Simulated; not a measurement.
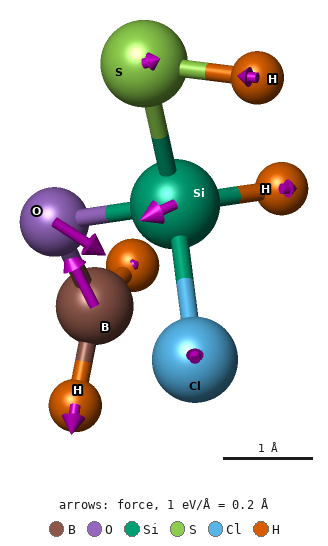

Starting geometry of BSiH4SOCl with the computed forces as purple arrows. Style: ball-and-stick. Shown from a free direction.

The run was meant to prepare an end point of a later path (torsion) calculation, from a guessed geometry; whether the relaxed structure still is that end point isn't judged here.

All numbers below come from RKS r2SCANh/def2-SVP.

Input file:
```yaml
crystal:
  periodic: [false, false, false]
  atoms:
    - { symbol: B, position_ang: [0.1187, 1.4891, 1.1691] }
    - { symbol: O, position_ang: [-0.0523, 1.2387, -0.2715] }
    - { symbol: Si, position_ang: [-0.0649, -0.4734, -0.4166] }
    - { symbol: S, position_ang: [-0.6442, -1.0212, -2.3619] }
    - { symbol: Cl, position_ang: [1.9203, -1.2029, -0.1521] }
    - { symbol: H, position_ang: [1.1358, 1.713, 1.6405] }
    - { symbol: H, position_ang: [-0.8741, 1.6668, 1.822] }
    - { symbol: H, position_ang: [-0.8886, -1.071, 0.5876] }
    - { symbol: H, position_ang: [-0.5622, -2.3853, -2.0343] }
basis:
  gaussian: { orbitals: def2-SVP }
hamiltonian:
  xc: r2scanh
relax:
  f_tol: 0.015
  max_steps: 40
output:
  orbitals: {}
```

Launched with:
```bash
dft run input.yaml --threads 2 --pin off --max-ram 3072MiB --backend cpu --events-out ev --progress --plain --runs-dir out
```

Q: Is this structure relaxed? If not, where do the atoms go?

A: It isn't relaxed: the largest force vector, on B1, is 3.70 eV/Å. The final displacements have little in common with the starting forces (cosine between the two patterns 0.26). The energy falls by 0.992 eV in 13 accepted moves (15 points after the start). The largest force component goes from 3 to 0.0069 eV/Å. The line search rejected the trial steps at points 9, 14 of the run, counted from 0. The atom that moves furthest after the best rigid fit is O2 (1.14 Å). Largest moves by element: O 1.14 Å, H 1.05 Å, Si 0.49 Å, S 0.39 Å, Cl 0.24 Å, B 0.22 Å. Near-neighbour distances that change, for instance: B1–O2 1.472 → 1.355 Å, Si3–Cl5 2.131 → 2.062 Å, B1–H6 1.143 → 1.209 Å, O2–Si3 1.718 → 1.655 Å. Among the angles between lasting bonds that change: B1–O2–Si3 104.7° → 138.8°, O2–Si3–S4 109.9° → 104.8°, S4–Si3–Cl5 106.4° → 111.4°. Among other motions, groups turn about B1–O2 by about 95°, O2–Si3 by about 80°. The run took 69 s on 2 threads of Arm Neoverse V2, on a shared host, peak memory 0.25 GiB.
